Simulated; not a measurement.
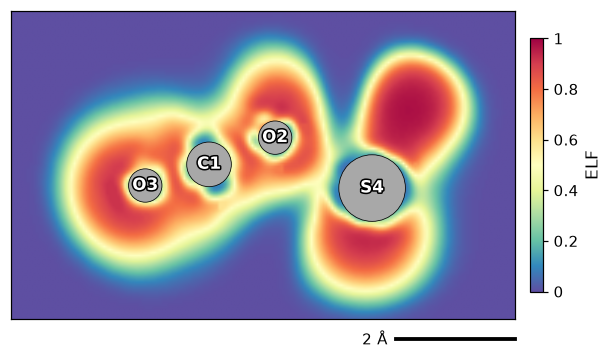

Figure. CHO₂S (SMILES O=[C+]OS) (charge +1). ELF on the plane of atoms C1, O2 and S4. Grey discs cover the atomic cores.

Geometry: B3LYP-D3(BJ)/def2-SVP.

Method: isolated molecule in a Gaussian basis; Kohn-Sham density functional theory, functional PBE0.

```tsv
atom	x (Å)	y (Å)	z (Å)
C	0.2733	1.6822	-0.0449
O	0.3291	0.4843	0.0567
O	0.2916	2.8110	-0.1573
S	-1.0046	-0.7581	0.3429
H	-0.0522	-1.6281	0.7764
```

**Interpret the plot.**

Atoms in the plane: C, O and S.
C–O (1.13 Å): the ELF peaks at about 0.85 between the atoms (a multiple bond).
S–O (1.85 Å): the ELF peaks at about 0.85 between the atoms; a shared but strongly polarised pair.
C–O (1.20 Å): the ELF peaks at about 0.85 between the atoms; a multiple bond.
The ELF also peaks beside S4, O3 and O2, away from the bonds: lone-pair regions.

Run time: the run behind this (5 atoms in its input) needed 11 s (wall time) on one thread of Intel Xeon at 2.5 GHz (Skylake/Cascade Lake). The host was shared, so the time is rough. The program was a development build.
